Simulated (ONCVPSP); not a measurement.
Pseudopotential generation, with input and output: In

Indium (In, Z = 49), core [Kr], reference valence 4d10 5s2 5p1, valence charge 13. Level asked for: ONCV potential, PBE, fully relativistic, made with ONCVPSP 4.0.1.

**What the run reported**

- outcome: ended with an error
- hardware: 1 CPU thread, shared host

**Diagnosis**

The generator stopped with the message “ERROR pspot: first pseudo wave function has node, program will stop”. In words: the optimised pseudo-wave of the first projector has a node, so the radial equation cannot be inverted for a potential. It was at work on the s channel when it stopped.

**Input**
```
# ATOM AND REFERENCE CONFIGURATION
# atsym  z   nc   nv     iexc    psfile
  In 49.00    8    3        4      upf
#
#   n    l    f
    1    0    2.00
    2    0    2.00
    2    1    6.00
    3    0    2.00
    3    1    6.00
    3    2   10.00
    4    0    2.00
    4    1    6.00
    4    2   10.00
    5    0    2.00
    5    1    1.00
#
# PSEUDOPOTENTIAL AND OPTIMIZATION
# lmax
    2
#
#   l,   rc,      ep,       ncon, nbas, qcut
    0    2.15    0.00    4    7    3.40
    1    2.30    0.00    4    7    3.10
    2    1.40    0.00    5   10    9.50
#
# LOCAL POTENTIAL
# lloc, lpopt,  rc(5),   dvloc0
    4    2    1.00    0.00
#
# VANDERBILT-KLEINMAN-BYLANDER PROJECTORs
# l, nproj, debl
    0    3    3.00
    1    2    2.60
    2    2    0.80
#
# MODEL CORE CHARGE
# icmod, fcfact, rcfact
    0    0.00    0.00
#
# LOG DERIVATIVE ANALYSIS
# epsh1, epsh2, depsh
   -2.00    5.00    0.02
#
# OUTPUT GRID
# rlmax, drl
    6.00    0.01
#
# TEST CONFIGURATIONS
# ncnf
    4
# nvcnf
#   n    l    f
    3
    4    2   10.00
    5    0    2.00
    5    1    0.00
#
    3
    4    2   10.00
    5    0    1.00
    5    1    0.00
#
    3
    4    2   10.00
    5    0    0.00
    5    1    0.00
#
    3
    4    2   10.00
    5    0    1.00
    5    1    1.00
#
```

Run as:
```bash
oncvpspr.x < In.dat > In.out
```

**The program's output (extracts)**
```
ONCVPSP  (Optimized Norm-Conservinng Vanderbilt PSeudopotential)
relativistic version 4.0.1

#   n    l    f        energy (Ha)
    1    0    2.00    -1.0193078D+03
    2    0    2.00    -1.5257610D+02
    2    1    6.00    -1.3453133D+02    -1.4228092D+02
    3    0    2.00    -2.8954143D+01
    3    1    6.00    -2.3400809D+01    -2.4800607D+01
    3    2   10.00    -1.5770620D+01    -1.6057394D+01
    4    0    2.00    -4.3942470D+00
    4    1    6.00    -2.7939960D+00    -3.0382982D+00
    4    2   10.00    -6.7143675D-01    -7.0301751D-01
    5    0    2.00    -3.0161111D-01
    5    1    1.00    -8.9186277D-02    -1.0017406D-01

Reference configufation results
  iterations    22
  all-electron total energy (Ha)   -5.88321451D+03

Begin loop to  construct optimized pseudo wave functions
and semi-local pseudopoentials for all angular momenta

   Wellstate for l =  0  n =  7 kap= -1
     eigenvalue =   2.6984
     asymptotic potential =   3.1984
     half-point radius =  3.6641

   Wellstate for l =  0  n =  8 kap= -1
     eigenvalue =   5.6984
     asymptotic potential =   6.1984
     half-point radius =  3.4527

Calculating optimized projector #   1

 for l=   0

    Fraction of norm inside rc  0.355037
    Optimizing pswf for qcut=   3.39 a_B^-1,  ecut=   5.75 Ha
    Residual kinetic energy error=  6.57D-04 Ha
 ERROR pspot:  first pseudo wave function has node,          program will stop
 ERROR pspot: try changing psp parameters for this l
```

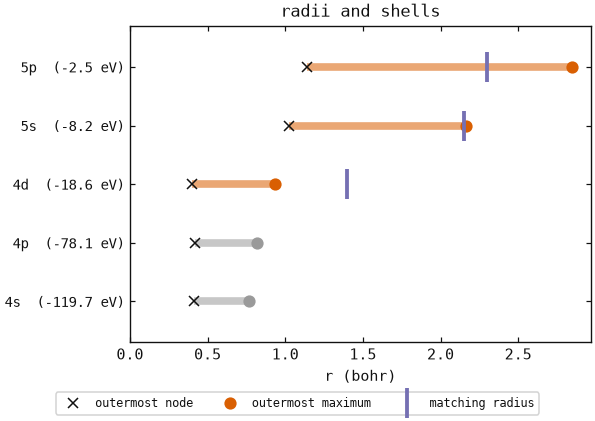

Outer shells of the all-electron reference atom: each bar runs from the outermost node (or the nucleus) to the outermost maximum of u(r); the tick is the radius chosen for the pseudo-wave. Shells without a tick have no pseudo-wave of their own. Levels, nodes and maxima are from ld1.x, scalar-relativistic.

- Radii against the shells: 4d: 1.40 bohr, outside the maximum; 5s: 2.15 bohr, between node and maximum; 5p: 2.30 bohr, between node and maximum.

Timing: the ONCVPSP run behind this lasted 0.46 s of wall time on one thread (processor not recorded).
